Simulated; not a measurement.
## Thickness series of a TiC/SiC/Au junction

How fast does the current through TiC/SiC/Au fall with each added layer? The lower electrode is TiC rock salt(111), the upper one Au fcc(111); the barrier is SiC wurtzite(0001) (whole bilayers). In the first transport cell, after relaxation, the nearest pair of electrode and barrier is C–C at 2.88 Å, at a slant, too long for a bond, at the lower face and Au–Si at 2.85 Å, at a slant, at the upper one. A gap without bonds adds to the barrier. All share a net of side 3.062 Å, which strains the lower electrode by +0.0 %, the upper one by +4.1 % and the barrier by -0.9 %, against typed lattice constants near PBE's. The first steps treat the bulk electrodes alone.

Main program and level: unnamed code; PBE DFT, plane waves, PAW files, in the first sound run; inputs show where later runs differ.

### 1. The starting structure

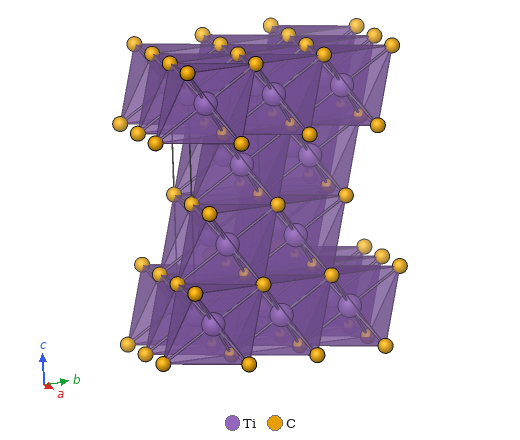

Start, viewed slightly off an axis; titanium purple, carbon orange. 2×2×1 cells are drawn. Some periodic images of atoms are drawn too.

Structure file:

```cif
data_structure
_symmetry_space_group_name_H-M 'Fm-3m'
_symmetry_Int_Tables_number 225
_cell_length_a 4.3301
_cell_length_b 4.3301
_cell_length_c 4.3301
_cell_angle_alpha 90.000
_cell_angle_beta 90.000
_cell_angle_gamma 90.000
_cell_volume 81.19
loop_
_atom_site_label
_atom_site_type_symbol
_atom_site_symmetry_multiplicity
_atom_site_Wyckoff_symbol
_atom_site_fract_x
_atom_site_fract_y
_atom_site_fract_z
_atom_site_occupancy
Ti1 Ti 4 a 0.00000 0.00000 0.00000 1
C1 C 4 b 0.00000 0.00000 0.50000 1
```

### 2. The strained electrode, 6 atoms, electrode TiC rock salt(111)

The electrode is held to the junction's net and relaxed along the normal; its spacing is used for the ideal lead layers.

input.yaml

```yaml
crystal:
  lattice:
    - [3.062, 0.0, 0.0]
    - [-1.531, 2.6517697864, 0.0]
    - [0.0, 0.0, 7.4993896798]
  atoms:
    - { symbol: Ti, position: [0.0, 0.0, 0.0] }
    - { symbol: C, position: [0.3333333333, 0.6666666667, 0.1666666667] }
    - { symbol: Ti, position: [0.6666666667, 0.3333333333, 0.3333333333] }
    - { symbol: C, position: [0.0, 0.0, 0.5] }
    - { symbol: Ti, position: [0.3333333333, 0.6666666667, 0.6666666667] }
    - { symbol: C, position: [0.6666666667, 0.3333333333, 0.8333333333] }
kpoints:
  mp_grid: { grid: [12, 12, 4] }
scf:
  occupations: { method: fermi_dirac, width: 0.1 }
  max_iter: 150
hamiltonian:
  xc: pbe
relax:
  f_tol: 0.01
  max_steps: 40
  cell: { fix: [a, b, angles] }
```

Launch:

```sh
$ dft run input.yaml --threads 4 --pin off --max-ram 12288MiB --backend cpu --events-out ev --progress --plain --runs-dir out
```

Numbers of over 12 decimals in the logs are rounded to 6 here.

Log:

```text
Engine: dft, aarch64-unknown-linux-gnu
Pseudopotentials: kind: paw
Pseudopotential: Ti, paw, valence charge 12, recommended cutoff 420 eV (normal), Ti.paw
Pseudopotential: C, paw, valence charge 4, recommended cutoff 420 eV (normal), C.paw
Functional definition: PBE
  parameter kappa = 0.804
  parameter beta = 0.066725
  exchange = pbe_x(kappa = kappa, mu = beta*pi^2/3)
  correlation = pbe_c(beta = beta)
Crystal: 6 atoms, lattice volume = 60.893 Å³
Basis set: ecut = 420 eV, 1213 PW (Γ), exchange–correlation on 48×48×108 points (8 copies of the dense FFT grid, shifted against one another)
Bands: 30, of which v1, the nominal top of the filled ones, is band 24 counted from 1 (23 counted from 0)
Symmetry: 36 space group operations
Space group: R-3m (ITA 166), of the structure as read, at distance tolerance 3.9e-5 Å
k-points: 69 of 576
Non-local potential: Ti, projectors of the file, l = 0: 3, l = 1: 2, l = 2: 3, l = 3: 1
Non-local potential: C, projectors of the file, l = 0: 2, l = 1: 2, l = 2: 1
PAW form: soft (Blöchl's): semilocal exchange-correlation on the pseudo side does not see the compensation charge
PAW one-centre angular grid: Ti, 590 points (default); XC on 64 Gauss nodes
PAW one-centre angular grid: C, 110 points (default); XC on 64 Gauss nodes
Initial density: superposition of atomic densities (neutral atoms: chi_scale 0, normalization atom), corrected by the library's trained network
Initial wavefunctions: pseudopotential atomic-orbital guess
Functional: x = pbe(κ = 0.804, μ = 0.219515), c = pbe(β = 0.066725)
SCF iter   1: F=—  HF=-8256.832055 eV  |F-HF|=—  |Δ(HF+E_count)|=         —  Δρ=3.69e-3  dr2=5.80e-3  ethr=1.77e-3  ⟨swp⟩=4.0  Hψ=7763  notcnv=0
preconditioner: auto → Kerker (q_TF=auto, 2.622 Å⁻¹)  [metal: Δε(μ)=0.066 eV  Ē_g=6.767 eV  σ=0.100 eV  W_gap=0.16  n_scr=24 (ndim 8)  ℏωp=23.3 eV  f_vac=0.000  D(μ)=0.86/eV (n_scr^D=2)]
SCF iter   2: F=—  HF=-8256.830900 eV  |F-HF|=—  |Δ(HF+E_count)|=   1.16e-3  Δρ=1.75e-3  dr2=8.55e-4  ethr=1.21e-5  ⟨swp⟩=2.2  Hψ=3172  notcnv=0
SCF iter   3: F=—  HF=-8256.830935 eV  |F-HF|=—  |Δ(HF+E_count)|=   3.49e-5  Δρ=9.80e-4  dr2=2.86e-4  ethr=1.78e-6  ⟨swp⟩=2.2  Hψ=2541  notcnv=0
SCF iter   4: F=—  HF=-8256.830943 eV  |F-HF|=—  |Δ(HF+E_count)|=   7.75e-6  Δρ=1.25e-4  dr2=7.42e-6  ethr=5.96e-7  ⟨swp⟩=2.3  Hψ=2593  notcnv=0
SCF iter   5: F=—  HF=-8256.830860 eV  |F-HF|=—  |Δ(HF+E_count)|=   8.28e-5  Δρ=2.35e-5  dr2=1.98e-7  ethr=1.54e-8  ⟨swp⟩=2.0  Hψ=2894  notcnv=0
SCF iter   6: F=-8256.830860 eV  HF=-8256.830860 eV  |F-HF|=9.99e-10  |Δ(HF+E_count)|=  5.75e-10  Δρ=7.30e-6  dr2=2.16e-8  ethr=2.08e-10  ⟨swp⟩=4.0  Hψ=6105  notcnv=0
SCF 1 converged in 6 iterations: F = -8256.830860 eV  dr2 = 2.16e-8
  greatest PAW one-centre occupation: 0.999 electrons in one spin orbital (limit 2), on the Ti atom at site 4 (counted from 0), in its partial waves of l = 0
relax step   1: F+E_penalty+E_count = -8256.83085981 eV  Δ(F+E_penalty+E_count) = +0.000e0 eV  max|allowed force component| = 4.953e-26 eV/Å  Δτ_max = 0.0000 Å  P = +0.525 GPa  Ω = 60.893 Å³  fix = [a, b, alpha, beta, gamma]  reactions: a +0.508, b +0.508 GPa  (6 SCF iters, dr2 threshold 1.00e-7 eV, accepted)
Crystal: 6 atoms, lattice volume = 60.982 Å³
Initial density: handed on by an earlier stage of this run
Initial wavefunctions: those handed on with the density
iter 1 solved again at ethr=2.33e-7 eV; its pass at ethr=3.10e-3 eV (dr2=1.12e-4 eV) is discarded
SCF iter   1: F=—  HF=-8256.830909 eV  |F-HF|=—  |Δ(HF+E_count)|=         —  Δρ=3.70e-4  dr2=1.02e-4  ethr=2.33e-7  ⟨swp⟩=2.0  Hψ=10238  notcnv=0
preconditioner: auto → Kerker (q_TF=auto, 2.622 Å⁻¹)  [metal: Δε(μ)=0.059 eV  Ē_g=6.778 eV  σ=0.100 eV  W_gap=0.15  n_scr=24 (ndim 8)  ℏωp=23.3 eV  f_vac=0.000  D(μ)=0.85/eV (n_scr^D=2)]
SCF iter   2: F=—  HF=-8256.830823 eV  |F-HF|=—  |Δ(HF+E_count)|=   8.62e-5  Δρ=1.25e-4  dr2=6.32e-6  ethr=2.12e-7  ⟨swp⟩=2.0  Hψ=2903  notcnv=0
SCF iter   3: F=—  HF=-8256.830822 eV  |F-HF|=—  |Δ(HF+E_count)|=   8.08e-7  Δρ=6.08e-5  dr2=1.51e-6  ethr=1.25e-9  ⟨swp⟩=4.1  Hψ=6454  notcnv=0
SCF iter   4: F=-8256.830822 eV  HF=-8256.830822 eV  |F-HF|=3.10e-8  |Δ(HF+E_count)|=   1.62e-7  Δρ=1.38e-5  dr2=8.70e-8  ethr=1.25e-9  ⟨swp⟩=4.0  Hψ=6147  notcnv=0
SCF 2 converged in 4 iterations: F = -8256.830822 eV  dr2 = 8.70e-8
relax step   2: F+E_penalty+E_count = -8256.83082230 eV  Δ(F+E_penalty+E_count) = +3.750e-5 eV  max|allowed force component| = 1.735e-26 eV/Å  Δτ_max = 0.0000 Å  P = +0.152 GPa  Ω = 60.982 Å³  energy of the carried Pulay correction = -1.518e-4 eV  fix = [a, b, alpha, beta, gamma]  reactions: a +0.302, b +0.302 GPa  (4 SCF iters, dr2 threshold 6.00e-7 eV, accepted)
Crystal: 6 atoms, lattice volume = 60.964 Å³
iter 1 solved again at ethr=1.01e-8 eV; its pass at ethr=3.10e-3 eV (dr2=4.84e-6 eV) is discarded
SCF iter   1: F=—  HF=-8256.830932 eV  |F-HF|=—  |Δ(HF+E_count)|=         —  Δρ=7.69e-5  dr2=4.43e-6  ethr=1.01e-8  ⟨swp⟩=2.0  Hψ=10230  notcnv=0
preconditioner: auto → Kerker (q_TF=auto, 2.622 Å⁻¹)  [metal: Δε(μ)=0.056 eV  Ē_g=6.783 eV  σ=0.100 eV  W_gap=0.14  n_scr=24 (ndim 8)  ℏωp=23.3 eV  f_vac=0.000  D(μ)=0.84/eV (n_scr^D=2)]
SCF iter   2: F=—  HF=-8256.830863 eV  |F-HF|=—  |Δ(HF+E_count)|=   6.90e-5  Δρ=2.17e-5  dr2=1.93e-7  ethr=9.22e-9  ⟨swp⟩=2.0  Hψ=2905  notcnv=0
SCF iter   3: F=-8256.830863 eV  HF=-8256.830863 eV  |F-HF|=5.09e-9  |Δ(HF+E_count)|=   2.71e-8  Δρ=8.98e-6  dr2=2.54e-8  ethr=1.15e-10  ⟨swp⟩=4.1  Hψ=6222  notcnv=0
SCF 3 converged in 3 iterations: F = -8256.830863 eV  dr2 = 2.54e-8
relax step   3: F+E_penalty+E_count = -8256.83086300 eV  Δ(F+E_penalty+E_count) = -4.069e-5 eV  max|allowed force component| = 1.009e-26 eV/Å  Δτ_max = 0.0000 Å  P = +0.230 GPa  Ω = 60.964 Å³  energy of the carried Pulay correction = -1.199e-4 eV  fix = [a, b, alpha, beta, gamma]  reactions: a +0.345, b +0.345 GPa  (3 SCF iters, dr2 threshold 5.53e-8 eV, accepted)
Initial wavefunctions: pseudopotential atomic-orbital guess (no wavefunctions were taken with the density)
iter 1 solved again at ethr=3.11e-8 eV; its pass at ethr=3.10e-3 eV (dr2=1.49e-5 eV) is discarded
SCF iter   1: F=—  HF=-8256.831073 eV  |F-HF|=—  |Δ(HF+E_count)|=         —  Δρ=1.24e-5  dr2=3.64e-8  ethr=3.11e-8  ⟨swp⟩=3.2  Hψ=12256  notcnv=0
preconditioner: auto → Kerker (q_TF=auto, 2.622 Å⁻¹)  [metal: Δε(μ)=0.056 eV  Ē_g=6.782 eV  σ=0.100 eV  W_gap=0.14  n_scr=24 (ndim 8)  ℏωp=23.3 eV  f_vac=0.000  D(μ)=0.85/eV (n_scr^D=2)]
SCF iter   2: F=—  HF=-8256.831004 eV  |F-HF|=—  |Δ(HF+E_count)|=   6.86e-5  Δρ=6.66e-6  dr2=9.78e-9  ethr=7.58e-11  ⟨swp⟩=2.4  Hψ=3477  notcnv=0
SCF iter   3: F=—  HF=-8256.831004 eV  |F-HF|=—  |Δ(HF+E_count)|=   5.22e-9  Δρ=2.28e-6  dr2=3.35e-9  ethr=2.04e-11  ⟨swp⟩=2.0  Hψ=3483  notcnv=0
SCF iter   4: F=—  HF=-8256.831004 eV  |F-HF|=—  |Δ(HF+E_count)|=  6.17e-10  Δρ=4.35e-7  dr2=6.05e-11  ethr=6.98e-12  ⟨swp⟩=2.0  Hψ=2835  notcnv=0
SCF iter   5: F=-8256.831004 eV  HF=-8256.831004 eV  |F-HF|=0.00e0  |Δ(HF+E_count)|=  1.64e-11  Δρ=9.75e-8  dr2=5.77e-12  ethr=1.00e-12  ⟨swp⟩=4.0  Hψ=6079  notcnv=0
SCF 4 converged in 5 iterations: F = -8256.831004 eV  dr2 = 5.77e-12
relax step   4: F+E_penalty+E_count = -8256.83100449 eV  Δ(F+E_penalty+E_count) = -1.415e-4 eV  max|allowed force component| = 2.467e-27 eV/Å  Δτ_max = 0.0000 Å  P = +0.232 GPa  Ω = 60.964 Å³  fix = [a, b, alpha, beta, gamma]  reactions: a +0.346, b +0.346 GPa  stress off target by 4.31e-3 GPa on what of the cell is left free  SCF on the basis re-selected at this cell (its energy is not comparable with the rows above)  (5 SCF iters)
basis re-selected at this cell: Δ(F+E_penalty+E_count) = -1.415e-4 eV, ΔP = +0.003 GPa vs the last step (what re-selecting the basis moved, of the pressure what is left beyond the Pulay correction that the steps carried, after the strain that the cell walked since its last selection, with what the two solves' SCF thresholds leave and, on support functions, any second-order correction that the steps lacked; it is no m [...]
SCF converged after 5 iterations
Free energy (F): -8256.831004 eV
Harris-Foulkes:  -8256.831004 eV  (|F-HF|=0.00e0)
Internal energy: -8256.801707 eV  (E = F + TS)
E sigma→0 (E₀):  -8256.816356 eV
Entropy (-TS):   -0.029297 eV (-4.883 meV/atom)
Fermi energy:    14.701900 eV
--- Per-component energies (eV) ---
  E_band       = -332.972387
  E_kinetic    = 1086.965403
  E_local      = -2326.647321  (includes V_loc(G=0)·N_el)
  E_nonlocal   = 95.876219
  E_hartree    = 944.391367
  E_xc         = -442.252246
  E_vxc        = -552.292131  (∫ρ·V_xc dr)
  E_paw        = -3435.707672  (= ΣΔE_a)
  E_vpaw       = -525.657776  (= ΣTr[D̂ρ^β])
  E_aug_tail   = 0.000452  (compensation charges beyond the density's cutoff)
  E_ewald      = -4179.427908
  E_smearing   = -0.029297  (= −TS)
  E_closure    = -0.000000  (closes the sum)
  Σ components = -8256.831004   (vs F -8256.831004, Δ=0.00e0)
--- Forces (eV/Å), atoms counted from 1 ---
  atom   1  Ti     0.00000000     0.00000000     0.00000000
  atom   2  C      0.00000000     0.00000000     0.00000000
  atom   3  Ti     0.00000000     0.00000000     0.00000000
  atom   4  C      0.00000000     0.00000000     0.00000000
  atom   5  Ti     0.00000000     0.00000000     0.00000000
  atom   6  C     -0.00000000    -0.00000000    -0.00000000
  max |Σ_I F_I| component: 3.14e-27 eV/Å
--- Stress (GPa, compression-positive) ---
        0.346089       0.000000      -0.000000
       -0.000000       0.346089       0.000000
       -0.000000       0.000000       0.004314
  P = ⅓ Tr σ = 0.2322 GPa (2.322 kbar)
--- Relaxed structure (3 steps of the walk, 3 accepted, 1 SCFs on fresh bases) ---
  F+E_penalty+E_count = -8256.83100449 eV   max|allowed force component| = 2.467e-27 eV/Å   (the final SCF, on the basis selected at the relaxed cell)
  cell:  # Å, volume = 60.9636 Å³
    - [3.062000, 0, 0]
    - [-1.531000, 2.651770, 0]
    - [0, 0, 7.508098]
  atoms:
    - { symbol: Ti, position: [0, 0, 0] }
    - { symbol: C, position: [0.333333, 0.666667, 0.166667] }
    - { symbol: Ti, position: [0.666667, 0.333333, 0.333333] }
    - { symbol: C, position: [0, 0, 0.500000] }
    - { symbol: Ti, position: [0.333333, 0.666667, 0.666667] }
    - { symbol: C, position: [0.666667, 0.333333, 0.833333] }
```

Elapsed: 6.6 s, on 4 threads of Arm Neoverse V1, shared host; peak memory 0.43 GiB.

The steps of the relaxation:

| step | energy less that of the first step (eV) | largest force component (eV/Å) | pressure (GPa) | volume (Å³) |
| --- | --- | --- | --- | --- |
| 1 | 0.0000 | 0.0000 | 0.52 | 60.89 |
| 2 | 0.0000 | 0.0000 | 0.15 | 60.98 |
| 3 | 0.0000 | 0.0000 | 0.23 | 60.96 |
| 4* | -0.0001 | 0.0000 | 0.23 | 60.96 |

Relaxation steps marked * repeat the geometry before them on a plane-wave basis chosen anew for their cell, so energy and pressure can jump there.

The run keeps the 36 symmetry operations that it works with, so distortions that break them were not tested.

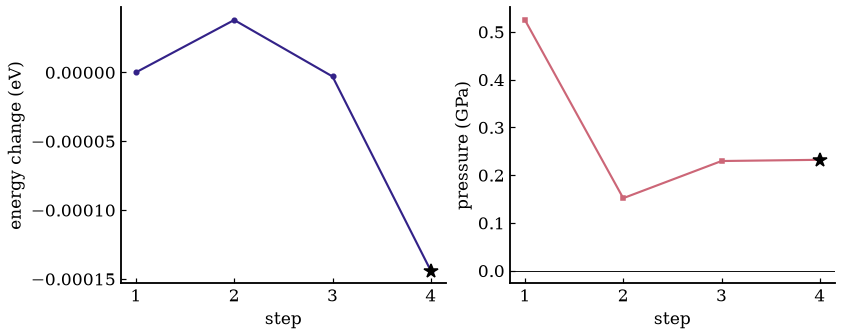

Energy and pressure along the relaxation. Stars mark steps on a basis chosen anew.

| cell as run | before | after | change |
| --- | --- | --- | --- |
| a (Å) | 3.062 | 3.062 | +0.0 % |
| b (Å) | 3.062 | 3.062 | +0.0 % |
| c (Å) | 7.499 | 7.508 | +0.1 % |
| volume (Å³/atom) | 10.15 | 10.16 | +0.1 % |

The relaxed structure:

```xyz
6
Lattice="3.0620 0.0000 0.0000 -1.5310 2.6518 0.0000 0.0000 0.0000 7.5081" Properties=species:S:1:pos:R:3 pbc="T T T"
Ti    0.0000    0.0000    0.0000
C     0.0000    1.7678    1.2513
Ti    1.5310    0.8839    2.5027
C     0.0000    0.0000    3.7540
Ti    0.0000    1.7678    5.0054
C     1.5310    0.8839    6.2567
```

This step gave:

| Property | Result |
| --- | --- |
| free energy | -8256.8310 eV |
| Fermi energy | 14.70 eV |
| pressure | 0.2322 GPa |

The cell grew by 0.1 % in volume.

(Part 1 of 7 ends here.)

[Logs are printed without paths, hosts, clocks, repeated set-up lines and the standing remarks that a program may print on its own settings, such as how far it seeks lower states.]

[Hosts, paths, dates, database ids (printed as entryN), source tags and the programs' standing remarks are cut or masked in the printed files.]
